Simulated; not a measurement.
# 4 H2O + 1 HCl in a periodic box: molecular dynamics, part 2 of 2

Purpose: to see how the packed molecules move, order and perhaps react. The start is relaxed first. Runs: 300 steps of 0.5 fs under a Langevin thermostat at 1000 K; 400 steps of 0.75 fs under a Nosé-Hoover thermostat at 1000 K. The molecules were packed at random to 1.054 g/cm³.

DFT PBE, plane waves, PAW, scalar-relativistic, no spin polarisation. Earlier steps stand in the parts before.

## (7) Snapshots as a file

Positions (Å) and forces (eV/Å):

```xyz
14
Lattice="5.550 0.000 0.000 0.000 5.550 0.000 0.000 0.000 5.550" Properties=species:S:1:pos:R:3:forces:R:3 pbc="T T T" time_fs=21.5 T=720 dE=1.0192
O     2.317   -0.421   -0.269    0.981   -0.016   -1.192
H     1.559   -0.155    0.276    0.204    0.685   -0.341
H     2.708    0.297   -0.886   -0.982   -0.696    1.504
O    -0.213    4.066    3.766   -2.379   -1.286   -0.683
H     0.709    3.994    3.961    1.157    1.283    0.319
H    -0.698    4.905    3.689    1.298    0.312    0.478
O     3.862    3.059    1.215   -0.367    1.729    1.080
H     4.064    3.586    2.055    0.173   -0.869   -1.321
H     3.327    3.747    0.713    0.375   -0.747    0.189
O     4.017    1.513    3.739   -1.643   -1.369   -2.257
H     4.502    2.188    4.200    0.164    1.425    0.284
H     3.589    1.861    2.847    1.199   -0.336    2.148
Cl    1.270    1.423    2.128    1.811   -0.150   -1.433
H     0.273    1.521    2.854   -1.991    0.034    1.225
14
Lattice="5.550 0.000 0.000 0.000 5.550 0.000 0.000 0.000 5.550" Properties=species:S:1:pos:R:3:forces:R:3 pbc="T T T" time_fs=43.0 T=730 dE=1.3115
O     2.308   -0.381   -0.330   -1.097    0.431    0.596
H     1.464   -0.191    0.180    1.225   -0.232   -0.617
H     2.734    0.501   -0.421   -0.100   -0.331   -0.268
O    -0.217    4.039    3.671   -0.973    4.456   -0.918
H     0.683    4.489    3.624   -0.870   -0.789    0.214
H    -0.811    4.953    3.520    1.861   -3.100    0.780
O     3.824    3.144    1.016    1.010   -2.007    0.733
H     4.054    3.743    1.715    0.689    0.555    0.883
H     3.284    3.680    0.477   -1.605    1.508   -1.453
O     3.896    1.695    3.753   -0.080    0.783    0.759
H     3.868    2.557    4.249    0.679   -0.965   -0.109
H     3.556    2.018    2.900   -0.102   -0.303   -0.333
Cl    1.393    1.477    2.231    2.215   -0.249   -1.625
H     0.280    1.499    2.716   -2.854    0.245    1.357
14
Lattice="5.550 0.000 0.000 0.000 5.550 0.000 0.000 0.000 5.550" Properties=species:S:1:pos:R:3:forces:R:3 pbc="T T T" time_fs=64.5 T=883 dE=1.1125
O     2.263   -0.278   -0.527    0.019    1.540   -0.399
H     1.666   -0.151    0.207   -0.730   -0.396    1.085
H     2.399    0.712   -0.702    0.741   -1.329   -0.587
O    -0.097    4.261    3.518   -0.669   -1.290   -1.423
H     0.750    4.553    3.791    2.645    0.320    0.015
H    -0.550    4.710    4.199   -2.046    0.992    1.252
O     3.747    3.205    0.969   -2.031   -1.687   -1.697
H     4.413    3.649    1.443    1.254    1.839    0.894
H     3.120    3.771    0.440    1.171    0.166    0.886
O     3.807    1.762    3.837    0.733    0.166    0.838
H     4.216    2.449    4.397    0.131   -0.215    0.291
H     3.592    2.276    3.049   -0.303    0.110   -0.555
Cl    1.535    1.531    2.338    0.751   -0.465   -1.273
H     0.404    1.783    2.799   -1.666    0.248    0.674
14
Lattice="5.550 0.000 0.000 0.000 5.550 0.000 0.000 0.000 5.550" Properties=species:S:1:pos:R:3:forces:R:3 pbc="T T T" time_fs=85.5 T=1063 dE=1.4576
O     2.042   -0.247   -0.720    1.769    1.331   -0.101
H     2.055    0.297    0.102   -0.496   -0.339   -0.395
H     2.638    0.353   -1.302   -0.696   -0.628    0.773
O     0.028    4.407    3.423    1.167   -0.414    0.660
H     0.942    4.718    3.864   -2.214   -0.361   -0.263
H    -0.602    4.277    4.175    0.687    0.234   -0.558
O     3.795    3.257    1.070    3.543   -0.681    0.275
H     4.779    3.564    1.220   -2.653   -0.377   -0.102
H     3.253    4.030    1.110   -0.528    1.173   -0.094
O     3.882    1.744    3.872   -0.950    1.160   -1.978
H     4.443    2.065    4.574    0.280    0.568    0.455
H     3.628    2.524    3.215    0.820   -2.070    1.796
Cl    1.570    1.608    2.371   -1.711    1.278   -0.121
H     0.644    2.560    2.824    0.982   -0.873   -0.346
14
Lattice="5.550 0.000 0.000 0.000 5.550 0.000 0.000 0.000 5.550" Properties=species:S:1:pos:R:3:forces:R:3 pbc="T T T" time_fs=107.0 T=929 dE=1.7488
O     2.002   -0.382   -0.728   -1.579   -2.160    2.050
H     1.722    0.187   -0.006    0.520    0.828   -0.121
H     2.520    0.006   -1.387    1.546    2.033   -1.205
O     0.209    4.372    3.300   -2.932   -4.623   -2.982
H     0.592    4.918    3.954    0.986    0.766    2.380
H    -0.297    3.472    3.598    1.793    2.844   -0.010
O     3.886    3.422    1.074    1.752    0.768    0.754
H     4.613    3.978    1.496   -0.569   -0.842   -0.645
H     3.129    3.865    1.457   -0.855    0.080   -0.183
O     4.107    1.769    3.909    1.505   -1.579    2.806
H     4.076    1.989    4.887   -0.121    0.097   -1.230
H     3.770    2.501    3.447   -1.335    1.624   -1.120
Cl    1.543    1.731    2.458   -0.301    1.348   -0.110
H     1.403    3.073    2.847   -0.409   -1.184   -0.385
14
Lattice="5.550 0.000 0.000 0.000 5.550 0.000 0.000 0.000 5.550" Properties=species:S:1:pos:R:3:forces:R:3 pbc="T T T" time_fs=128.5 T=1266 dE=1.2765
O     1.869   -0.329   -0.560   -0.516   -0.225    0.532
H     1.707    0.154    0.304    0.018   -0.081   -1.459
H     2.049    0.288   -1.307   -0.072    0.484    0.709
O     0.331    4.141    2.940    0.992    1.643    3.026
H     0.667    4.581    3.946   -0.268   -0.994   -2.622
H    -0.339    3.513    3.288   -0.233   -0.582   -0.058
O     3.986    3.546    1.052    0.486    0.953    0.743
H     4.183    4.367    1.562    0.605   -0.556   -0.301
H     3.044    3.681    0.998   -1.052   -0.429   -0.567
O     4.257    1.808    4.102    0.360   -0.075    0.619
H     3.860    1.590    4.969    0.336    0.399   -0.311
H     3.491    1.906    3.517   -0.460   -0.001   -0.325
Cl    1.550    1.782    2.642    0.736   -0.443   -0.932
H     1.171    3.279    2.555   -0.931   -0.095    0.947
14
Lattice="5.550 0.000 0.000 0.000 5.550 0.000 0.000 0.000 5.550" Properties=species:S:1:pos:R:3:forces:R:3 pbc="T T T" time_fs=150.0 T=876 dE=1.9140
O     1.768   -0.214   -0.482   -0.759    0.961   -3.555
H     1.559    0.169    0.319   -0.360    0.449    4.369
H     1.272    0.569   -0.921    1.079   -1.254   -0.690
O     0.331    4.120    2.853   -0.740   -0.124    0.543
H     0.741    4.459    3.666    0.607    0.507    0.413
H    -0.282    3.476    3.292   -0.326    0.020   -0.543
O     4.026    3.529    1.034   -0.390   -0.841   -0.277
H     3.877    4.454    1.295   -0.501   -0.463   -0.222
H     3.200    3.088    0.694    0.767    1.375    0.513
O     4.231    2.028    4.271   -0.106   -0.325   -5.380
H     4.113    1.626    5.053   -0.212   -1.556    5.475
H     3.873    1.219    3.763    0.618    1.909   -0.091
Cl    1.605    1.729    2.750    0.805   -1.499   -0.696
H     1.197    2.985    2.523   -0.481    0.840    0.141
```

On run 1: Against a set 1000 K the second half averages 992 K with a spread of 146 K (in equilibrium 14 atoms would scatter by about 218 K, over a far longer run). The bonding pattern changes, first at 131.5 fs: O4–H14 forms. Over the second half H atoms stand 1.0 Å (root mean square) from where they began, and the farthest move is 2.1 Å.

## (8) Run 2

400 steps of 0.75 fs under a Nosé-Hoover thermostat at 1000 K, starting from the last frame of an earlier run, with new velocities. H is given a mass of 2.014 u.

input.yaml

```yaml
crystal:
  lattice:
    - [5.550499, 0.0, 0.0]
    - [0.0, 5.550499, 0.0]
    - [0.0, 0.0, 5.550499]
  atoms:
    - { symbol: O, position: [0.31851326, -0.03864024, -0.08689728] }
    - { symbol: H, position: [0.28089227, 0.0305287, 0.05740506] }
    - { symbol: H, position: [0.22924248, 0.10250055, -0.16602055] }
    - { symbol: O, position: [0.05962725, 0.74225301, 0.5140436] }
    - { symbol: H, position: [0.13345387, 0.80330795, 0.66039146] }
    - { symbol: H, position: [-0.05076809, 0.62617772, 0.59304526] }
    - { symbol: O, position: [0.72528977, 0.63587117, 0.18637643] }
    - { symbol: H, position: [0.69857211, 0.80240527, 0.23337363] }
    - { symbol: H, position: [0.57651, 0.55626952, 0.12500859] }
    - { symbol: O, position: [0.76220988, 0.36543719, 0.76938578] }
    - { symbol: H, position: [0.74108221, 0.29296844, 0.9103208] }
    - { symbol: H, position: [0.69768469, 0.21956791, 0.67801158] }
    - { symbol: Cl, position: [0.28911444, 0.31155598, 0.49545397] }
    - { symbol: H, position: [0.21573017, 0.53776193, 0.4545916] }
basis:
  ecutwfc: 420.0
kpoints:
  mp_grid: { grid: [1, 1, 1] }
hamiltonian:
  xc: pbe
scf:
  occupations: { method: fermi_dirac, width: 0.02 }
  lower_state_search: "off"
md:
  timestep: 0.75
  n_steps: 400
  ensemble: nvt_nose_hoover
  temperature: 1000.0
  initial_velocities: maxwell_boltzmann
  seed: 296364
  nose_hoover: { tau: 100.0, chain_length: 5 }
  masses: [{ species: H, mass: 2.014 }]
```

On the command line:

```
dft run input.yaml --threads 1 --pin off --max-ram 3072MiB --backend cpu --events-out ev --progress --plain --runs-dir out
```

Log, shortened:

```text
Warning: md: disabling space-group detection — thermal motion breaks the input geometry's symmetry, so no spatial operation reduces the k-mesh or symmetrises the density; time reversal is kept, so that k and −k are solved as one point where they differ and the mesh holds both, and exact [...]
Warning: RAYON_NUM_THREADS=1 ignored (pool sized by the plan → 1); use --threads N
[...]
[... 3 set-up lines as earlier in the session ...]
[...]
md step     8: t =     6.00 fs  T =  1045.9 K  F+E_penalty+E_count = -3492.77320710 eV  E_kin = 1.757573 eV  conserved = -3491.01520938 eV  (5 SCF iters)
[...]
md step    12: t =     9.00 fs  T =  1150.4 K  F+E_penalty+E_count = -3492.95633892 eV  E_kin = 1.933040 eV  conserved = -3491.02229499 eV  (5 SCF iters)
[...]
md step    15: t =    11.25 fs  T =   935.6 K  F+E_penalty+E_count = -3492.58798109 eV  E_kin = 1.572167 eV  conserved = -3491.01415473 eV  (6 SCF iters)
md step    16: t =    12.00 fs  T =   901.6 K  F+E_penalty+E_count = -3492.52895776 eV  E_kin = 1.515026 eV  conserved = -3491.01208285 eV  (5 SCF iters)
```

## (9) The output, continued: dynamics from the last frame of the run before

Output, continued, shortened:

```text
md step    17: t =    12.75 fs  T =   940.9 K  F+E_penalty+E_count = -3492.59718657 eV  E_kin = 1.581097 eV  conserved = -3491.01406650 eV  (6 SCF iters)
[...]
md step    31: t =    23.25 fs  T =  1345.4 K  F+E_penalty+E_count = -3493.29016384 eV  E_kin = 2.260803 eV  conserved = -3491.02093857 eV  (5 SCF iters)
[...]
  atom   4  O     -0.13695587    -1.31993219     0.48563515
  atom   5  H      0.66308934     1.05041024     0.89831403
  atom   6  H      0.03910146    -0.27634827    -0.76396320
  atom   7  O     -0.24720919    -0.46598248     0.75517484
  atom   8  H     -0.21402466     0.30278935     0.32442653
[...]
--- MD trajectory: 400 steps, t = 0.0 → 300.0 fs ---
  final state: T = 729.7 K   F+E_penalty+E_count = -3493.86319723 eV   E_kin = 1.226194 eV
  conserved energy: peak-to-peak 3.405e-2 eV (2.432e-3 eV/atom) over 300.0 fs
```

Wall time 4 min (1 thread of Arm Neoverse V2, shared host); peak memory 0.3 GiB.

## (10) The trajectory

The trajectory, every 29 steps (energies from step 0); msd is the mean square displacement from the start, the centre of mass held:

```
time (fs)  T (K)  potential energy change (meV/atom)  conserved energy change (meV/atom)  msd H (Å²)  msd O (Å²)  msd Cl (Å²)
      0.0   1000                                 0.0                                0.00       0.000       0.000        0.000
     21.8   1443                               -53.9                               -0.25       0.272       0.059        0.006
     43.5    921                                 5.7                                0.79       1.110       0.204        0.043
     65.2   1259                               -42.0                               -1.30       1.434       0.401        0.162
     87.0    770                                12.7                                0.54       1.638       0.630        0.356
    108.8   1053                               -28.1                               -0.38       1.460       0.813        0.439
    130.5    758                                 1.9                                0.86       1.187       0.899        0.376
    152.2    936                               -30.0                                0.09       1.541       0.893        0.360
    174.0   1092                               -63.1                               -0.62       1.712       0.982        0.337
    195.8    799                               -46.4                               -0.18       1.723       1.205        0.264
    217.5    742                               -56.7                               -0.18       1.722       1.350        0.243
    239.2    687                               -63.8                                0.00       1.833       1.226        0.265
    261.0    711                               -75.7                               -0.46       1.932       1.069        0.291
    282.8    965                              -109.9                               -0.57       1.578       1.000        0.334
    300.0    730                               -83.1                               -1.05       1.343       0.925        0.399
```

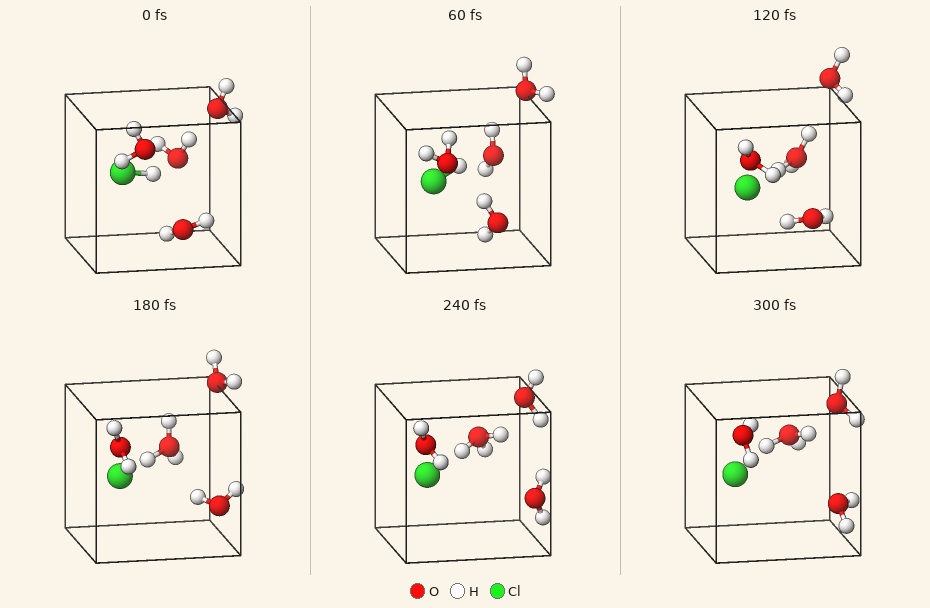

Six frames of the run, seen slightly off an axis. Each atom of the cell is drawn once. Atoms are followed across the cell's faces. Sticks join atoms within a bonding distance in each frame.

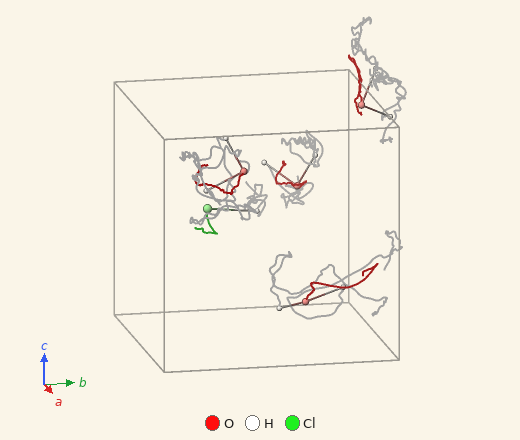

The track of every atom over the whole run, drawn from its starting place (pale balls).

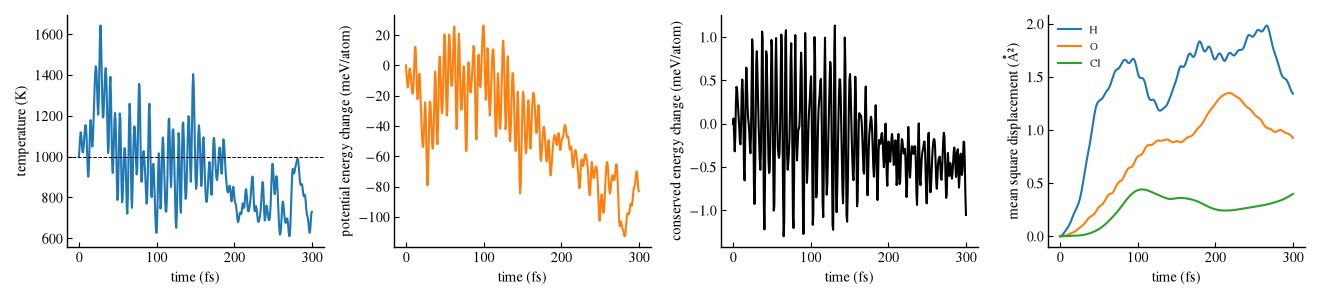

Traces against time; each panel has its own scale. The dashed line is the set temperature.

Bonds that form or break, judged by distance (formed within 1.15 times the sum of covalent radii and held on average over 12 fs, broken when stretched by half; pairs already stretched at the start don't count as bonds):

```
time (fs)      bond   event
     12.8    O4–H14   forms
     46.5    O4–H14  breaks
    162.8    O4–H14   forms
    252.0  Cl13–H14  breaks
```

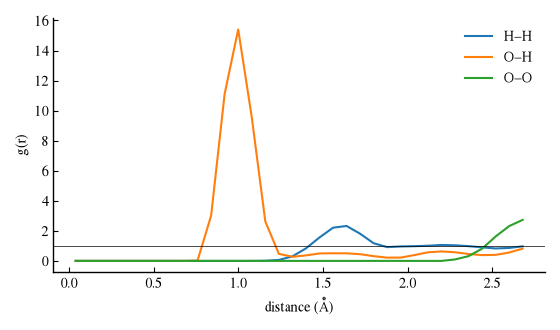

Pair distribution functions over the second half of the run, in bins of 0.08 Å, lightly smoothed, out to 2.8 Å.

First peaks of g(r) (not always the tallest), and, where a minimum follows, the mean number of second-named atoms round a first-named one up to the next minimum:

```
pair  peak (Å)  height  minimum (Å)  neighbours
 H–H      1.64     2.3            -           -
 O–H      1.00    15.4         1.32         2.3
```

## (11) Snapshots as a file

Extended XYZ, with forces in eV/Å:

```xyz
14
Lattice="5.550 0.000 0.000 0.000 5.550 0.000 0.000 0.000 5.550" Properties=species:S:1:pos:R:3:forces:R:3 pbc="T T T" time_fs=42.8 T=964 dE=0.0093
O     1.317   -0.142   -0.112   -4.936   -6.290    2.636
H     0.920   -0.258    0.858    1.688    0.926   -2.735
H     1.814    0.579   -0.163    3.155    5.264    0.105
O     0.328    4.300    2.917   -0.367    0.217    2.187
H    -0.087    4.512    3.833    1.334   -0.569   -1.945
H    -0.371    4.430    2.248   -0.702   -0.515   -0.153
O     4.039    3.654    1.230   -0.430    0.027   -0.597
H     3.442    3.872    0.498    0.011    0.531   -0.165
H     3.473    2.995    1.671    0.000   -0.435    0.615
O     4.659    1.704    3.999    4.886   -4.249   -0.323
H     4.782    0.720    4.338   -1.090    3.432   -0.550
H     3.903    2.168    4.146   -4.034    0.959    1.175
Cl    1.654    1.710    2.557    0.183    1.250   -0.012
H     0.911    2.940    2.814    0.303   -0.549   -0.236
14
Lattice="5.550 0.000 0.000 0.000 5.550 0.000 0.000 0.000 5.550" Properties=species:S:1:pos:R:3:forces:R:3 pbc="T T T" time_fs=85.5 T=893 dE=-0.0315
O     0.772   -0.144    0.245    4.589    1.087   -1.464
H     0.798    0.018    1.181   -0.734    0.074    1.569
H     1.823    0.197    0.162   -3.714   -1.222   -0.380
O     0.371    4.286    2.935   -1.185   -1.005   -1.453
H     0.201    4.112    3.874   -0.160    0.245    0.314
H    -0.541    4.199    2.449    1.752    0.452    0.840
O     3.666    3.741    1.327    0.807    1.338   -1.185
H     2.825    3.595    0.849    0.385   -0.011    0.543
H     3.675    3.140    2.068   -0.678   -1.115    0.465
O     4.655    1.474    3.896    1.380    1.577    3.778
H     5.642    1.437    3.934   -0.165   -0.686   -1.218
H     4.724    1.801    4.906   -1.381   -0.897   -2.517
Cl    1.964    1.806    2.295   -1.268    0.692    0.646
H     1.146    3.028    2.498    0.371   -0.530    0.063
14
Lattice="5.550 0.000 0.000 0.000 5.550 0.000 0.000 0.000 5.550" Properties=species:S:1:pos:R:3:forces:R:3 pbc="T T T" time_fs=128.2 T=1115 dE=-0.5903
O     0.524   -0.241    0.384    0.625    0.552   -0.644
H     0.602    0.189    1.287    0.196    0.009   -1.189
H     1.087    0.293   -0.237    0.112   -0.218    1.334
O     0.525    4.007    2.925   -1.567   -0.317   -1.376
H     0.479    4.471    3.765   -0.359    0.063    0.680
H    -0.410    3.907    2.429    1.079    0.590    0.534
O     3.769    4.101    1.337   -0.943   -1.330   -0.506
H     3.119    4.819    1.400    0.198    0.411    0.238
H     3.160    3.342    1.027    1.225    0.834    0.897
O     4.721    1.347    4.018   -2.234   -1.079    0.075
H     5.052    2.091    3.537    1.206    0.189    0.041
H     5.273    0.792    4.582    0.408    0.769    0.168
Cl    1.970    1.787    2.254    0.055   -0.044    0.103
H     1.244    3.095    2.785   -0.002   -0.429   -0.356
14
Lattice="5.550 0.000 0.000 0.000 5.550 0.000 0.000 0.000 5.550" Properties=species:S:1:pos:R:3:forces:R:3 pbc="T T T" time_fs=171.8 T=891 dE=-0.5127
O     0.847   -0.056   -0.010   -3.596   -1.333   -0.340
H     0.396    0.055    0.858   -0.452   -0.322   -0.530
H     1.633    0.226    0.341    4.223    1.482    0.663
O     0.310    3.863    2.910   -0.268   -0.542    2.777
H     0.016    3.838    3.908    0.770    0.419   -2.189
H    -0.506    4.135    2.298    0.340   -0.055   -0.208
O     4.062    4.781    1.420    0.319    1.397    1.572
H     3.928    5.607    2.053   -0.519   -1.744   -1.087
H     3.383    4.113    1.616   -0.640    0.203    0.046
O     4.407    1.089    4.062   -0.978    2.021   -4.010
H     5.260    1.460    3.729   -0.517    0.098   -1.122
H     4.864    0.823    4.784    1.700   -2.378    4.702
Cl    1.916    1.567    2.282   -0.318    0.665    0.269
H     0.896    2.947    2.723   -0.066    0.087   -0.542
14
Lattice="5.550 0.000 0.000 0.000 5.550 0.000 0.000 0.000 5.550" Properties=species:S:1:pos:R:3:forces:R:3 pbc="T T T" time_fs=214.5 T=833 dE=-0.9201
O     1.272   -0.173   -0.339    0.440    1.254   -3.162
H     1.168   -0.216    0.595   -0.138    0.851    1.452
H     1.424    0.783   -0.719   -0.213   -2.218    1.444
O     0.263    3.639    3.042   -0.443   -0.186    0.043
H     0.858    4.179    3.558    0.833    0.757    1.169
H    -0.404    4.253    2.650   -0.705    0.007   -0.695
O     4.005    5.229    1.836   -0.491   -0.208   -0.677
H     3.346    5.884    2.226    0.596   -0.652   -0.177
H     3.547    4.870    1.051    0.169    0.080    0.185
O     4.300    0.916    4.020   -1.466   -0.001    4.259
H     4.889    0.779    3.320    2.053   -0.419   -1.326
H     4.642    0.486    4.888   -0.220    0.925   -2.322
Cl    1.792    1.562    2.327   -0.206   -0.275   -0.189
H     0.872    2.792    2.547   -0.209    0.085   -0.003
14
Lattice="5.550 0.000 0.000 0.000 5.550 0.000 0.000 0.000 5.550" Properties=species:S:1:pos:R:3:forces:R:3 pbc="T T T" time_fs=257.2 T=695 dE=-1.0184
O     1.589   -0.258   -0.671    0.701    2.394    2.099
H     1.565    0.444    0.128   -0.184   -1.952   -1.254
H     2.277    0.223   -1.217   -0.866   -0.602   -0.056
O     0.028    3.908    3.295    0.132   -2.311   -1.345
H     0.380    4.446    4.042    0.914    1.022   -0.064
H    -0.304    4.299    2.389   -0.654    1.076    0.871
O     4.043    5.010    1.727    0.842   -1.252   -1.307
H     3.676    5.548    2.413   -0.644    1.065    0.959
H     3.842    5.439    0.884   -0.050    0.046   -0.021
O     4.398    0.875    4.305    1.601    3.070   -1.648
H     4.774    1.704    3.725   -1.641   -2.606    1.514
H     5.243    0.752    4.780   -0.111   -0.379    0.065
Cl    1.593    1.472    2.281   -0.277    0.509   -0.083
H     0.663    3.143    3.001    0.239   -0.080    0.273
14
Lattice="5.550 0.000 0.000 0.000 5.550 0.000 0.000 0.000 5.550" Properties=species:S:1:pos:R:3:forces:R:3 pbc="T T T" time_fs=300.0 T=730 dE=-1.1636
O     1.823   -0.256   -0.661   -0.223   -0.639    2.120
H     1.762   -0.014    0.349    0.060    0.037   -2.789
H     2.240    0.423   -1.208    0.010    0.538    0.338
O     0.108    3.838    3.328   -0.137   -1.320    0.486
H     0.852    4.413    3.532    0.663    1.050    0.898
H    -0.625    4.338    2.830    0.039   -0.276   -0.764
O     4.083    4.869    1.599   -0.247   -0.466    0.755
H     3.386    5.532    1.525   -0.214    0.303    0.324
H     4.673    5.057    0.873    0.548    0.296   -0.882
O     4.680    1.085    4.587    1.325   -1.391    0.324
H     3.885    1.547    4.769   -1.065    1.197   -0.274
H     5.075    1.301    3.724   -0.299    0.141    0.034
Cl    1.324    1.502    2.232    0.078   -0.161    0.206
H     0.546    2.869    3.064   -0.539    0.690   -0.776
```

Reading of run 2. Against a set 1000 K the second half averages 828 K with a spread of 120 K (in equilibrium 14 atoms would scatter by about 226 K, over a far longer run). The conserved energy strays from its start by at most 1.30 meV/atom, 1.2 % of the mean kinetic energy, which is good for a step of 0.75 fs. Bonds change: the first event comes at 12.8 fs (O4–H14 forms). Over the second half H atoms stand 1.3 Å (root mean square) from where they began, and the farthest move is 2.5 Å.

## (12) What came out

The summary covers parts 1 to 2.

| quantity | value |
| --- | --- |
| relaxation of the start | 12 moves, 3.145 eV lower |
| run 1: length | 300 steps of 0.5 fs |
| run 1: temperature, first and last step | 929 and 876 K |
| run 1: temperature, second half | mean 992 K, from 725 to 1413 K |
| run 1: potential energy, second half | +108 meV/atom from this run's first step |
| run 1: mean square displacement, second half | H 1.1, Cl 0.330, O 0.294 Å² |
| run 2: length | 400 steps of 0.75 fs |
| run 2: temperature, first and last step | 1000 and 730 K |
| run 2: temperature, second half | mean 828 K, from 610 to 1153 K |
| run 2: potential energy, second half | -65 meV/atom from this run's first step |
| run 2: largest change of the conserved energy | 1.30 meV/atom |
| run 2: mean square displacement, second half | H 1.7, O 1.1, Cl 0.300 Å² |

In words: Mean temperatures of the second halves: 992 K, 828 K. Bonds changed in run 1, run 2. In the last run: over the second half H atoms stand 1.3 Å (root mean square) from where they began, and the farthest move is 2.5 Å. 300 fs on 14 atoms is far too short and small for converged averages. The nuclei move classically, without zero-point motion, which matters most for hydrogen.
